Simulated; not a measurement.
F3HSeSi (SMILES F[Si](F)(F)[SeH])

```tsv
atom	x (Å)	y (Å)	z (Å)
F	0.2018	-0.4099	1.6786
Si	0.1838	-0.4497	0.0960
F	-0.1147	-1.9505	-0.2878
F	1.7001	-0.2037	-0.2882
Se	-1.2698	0.9016	-0.8706
H	-0.7012	2.1122	-0.3280
```

Not at a stationary point (largest force 1.0 eV/Å).

Computed with an electronic-structure code, SCF lc_wpbe, Gaussian basis.

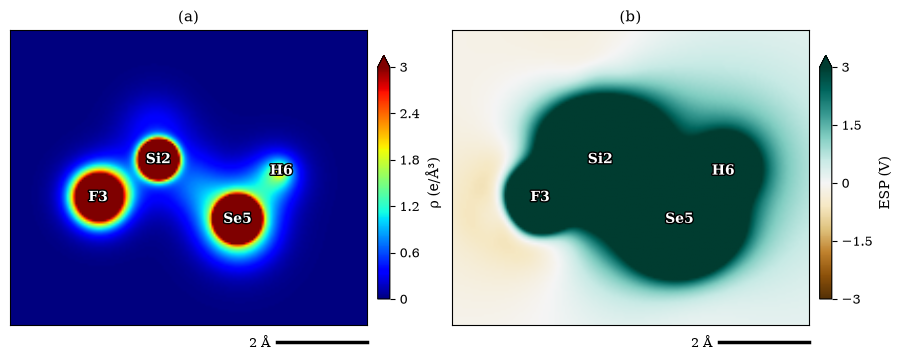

Figure 1. (a) electron density; (b) molecular electrostatic potential on the plane of atoms F3, Si2 and Se5.

### What do the fields say about this system?

- The section cuts through Si, F, Se and H sites.
- Si–F (1.58 Å): ρ is about 1.1 e/Å³ halfway.
- Si–Se (2.21 Å): the density is about 0.84 e/Å³ at the midpoint.
- Se–H (1.44 Å): ρ is about 1.4 e/Å³ halfway.
- In this plane, outside the dense part of the molecule, the potential is most negative (−0.7 V) near F3.

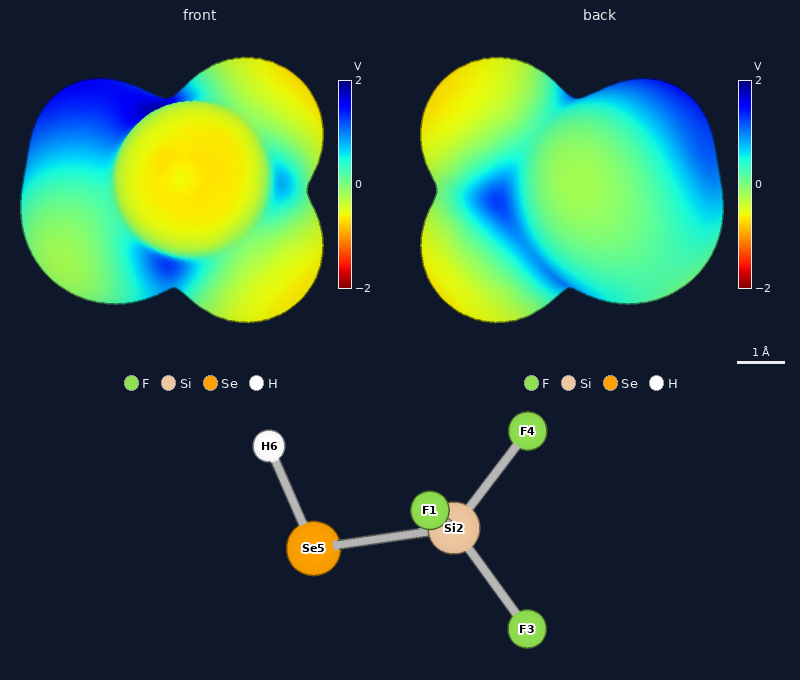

Figure 2. The electrostatic potential painted on the density surface at 0.001 e/bohr³, seen from the front and from behind; the colour scale runs from red (negative) to blue (positive). The bare structure is drawn below in the same view.

### Describe the electrostatic potential map.

The most negative region (about −0.7 V, or −16 kcal/mol for a unit charge) lies over F1 and F4, the most positive (about +1.7 V, or +39 kcal/mol for a unit charge) over Si2.

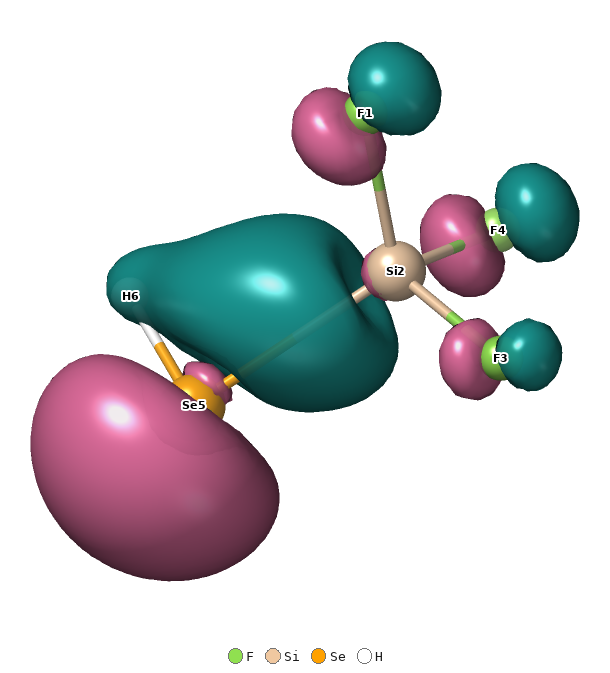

Figure 3. The HOMO−1 at ±0.15 Å⁻³ᐟ² (teal and pink are the two phases), seen at a tilt.

### What is the character of this orbital?

Its weight (Hirshfeld) is mainly on Se5 (about 65 %), Si2 (about 15 %), F4 (about 5 %) and F1 (about 5 %); largely a lone pair of Se5. Its energy is −12.86 eV.

Timing: the run behind this (6 atoms in its input) took 3.5 s of wall time on one thread of AMD EPYC 7R43 (Zen 3). The host was shared with other jobs. The program was a development build.
